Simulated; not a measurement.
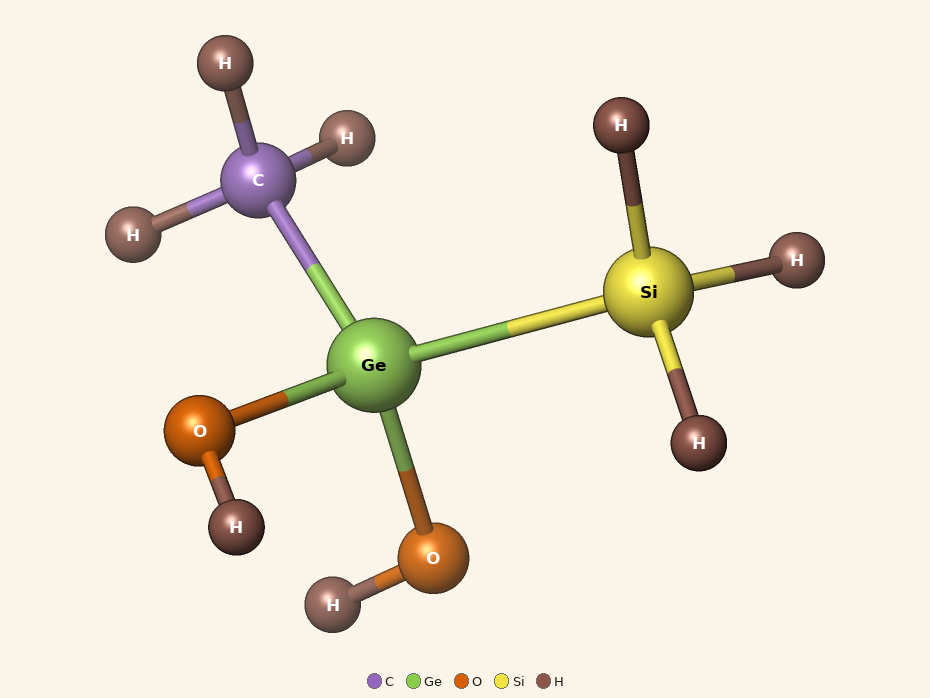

Computed geometry: PBE0-D4/def2-TZVP optimisation. No frequency run is at hand to confirm it as a minimum. Program: an electronic-structure code.

At this fixed geometry, give HOMO energy (eV), HOMO–LUMO gap (eV) at these levels: B3LYP-D4/def2-TZVPP; PBE-D4/def2-TZVPP; PBE0-D4/def2-TZVPP; r2SCAN-D4/def2-TZVPP; ωB97M-V/def2-TZVPP; ωB97X-V/def2-TZVPP.

```tsv
level	HOMO energy (eV)	HOMO–LUMO gap (eV)
B3LYP-D4/def2-TZVPP	−7.61	7.46
PBE-D4/def2-TZVPP	−6.52	5.77
PBE0-D4/def2-TZVPP	−7.82	7.90
r2SCAN-D4/def2-TZVPP	−6.82	6.37
ωB97M-V/def2-TZVPP	−9.92	11.69
ωB97X-V/def2-TZVPP	−10.09	12.17
```

Timing: 6 timed runs behind this (inputs of 13 atoms) needed 2.4 to 7 s of wall time each (median 3 s), on one NVIDIA H100 GPU, with 2 threads of AMD EPYC 7R13. The hosts and some GPUs were shared, and the program was a development build.
